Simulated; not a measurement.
# O on Ni(111): the work function

The potential energy of an electron, averaged over planes parallel to the surface, for a clean slab of Ni(111) and one with O on its upper face (PBE). Zero is each slab's Fermi level.

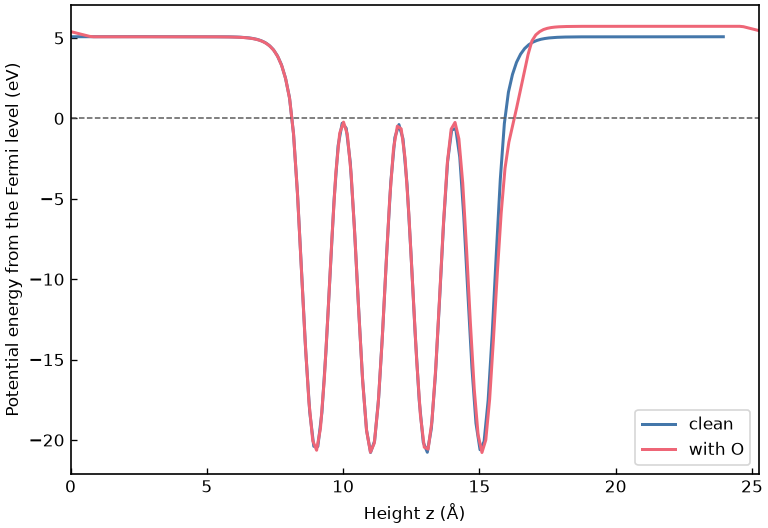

There is one O atom to 21.5 Å² of surface. O raises the work function of the covered face from 5.07 to 5.73 eV; the bare lower face of the same slab stays at 5.07 eV. A rise means that the layer carries a dipole with its negative end outwards, of 0.08 e Å for each adsorbate. The slopes at the cell's edges are the counter-step of the dipole correction.

Values given without a source come from calculations.

Wall times of the underlying runs (PBE, spin-polarised, cutoff 420 eV), all on 4 threads of AMD EPYC 9R45 (Zen 5), shared host:

| run | formula | atoms | k-mesh | wall time |
| --- | --- | --- | --- | --- |
| relaxation of atoms | Ni | 4 | 12×12×1 | 7 s |
| relaxation of atoms and DOS | Ni16O | 17 | 6×6×1 | 97 s |
